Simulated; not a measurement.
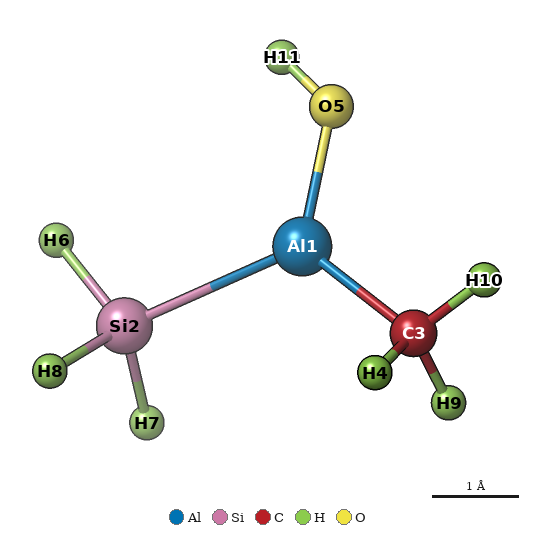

Orthographic view. Depth is shown by fading: the farther an atom, the more it takes the colour of the background. The computed structure is the end point of a PBE0-D4/def2-TZVP optimisation.

Write a Z-matrix (Å, degrees) in the order of the atom numbers, with these reference atoms: 2 to 1; 3 to 1, 2; 4 to 3, 1, 2; 5 to 1, 3, 4; 6 to 2, 1, 5; 7 to 2, 6, 1; 8 to 2, 6, 7; 9 to 3, 4, 1; 10 to 3, 4, 9; 11 to 5, 1, 3.

```
Al 
Si   1   2.461
C    1   1.943   2   124.3
H    3   1.095   1   111.2   2   -56.9
O    1   1.702   3   117.0   4   123.1
H    2   1.492   1   112.7   5     1.0
H    2   1.493   6   107.1   1  -123.1
H    2   1.493   6   107.0   7  -113.9
H    3   1.095   4   106.5   1  -121.1
H    3   1.093   4   108.2   9  -116.0
H    5   0.956   1   122.8   3   179.8
```

Run time: the PBE0-D4/def2-TZVP run behind this (11 atoms in its input) needed 69 s (wall time) on 4 threads of Arm Neoverse V1. The host was shared, so the time is rough. The program was a development build.
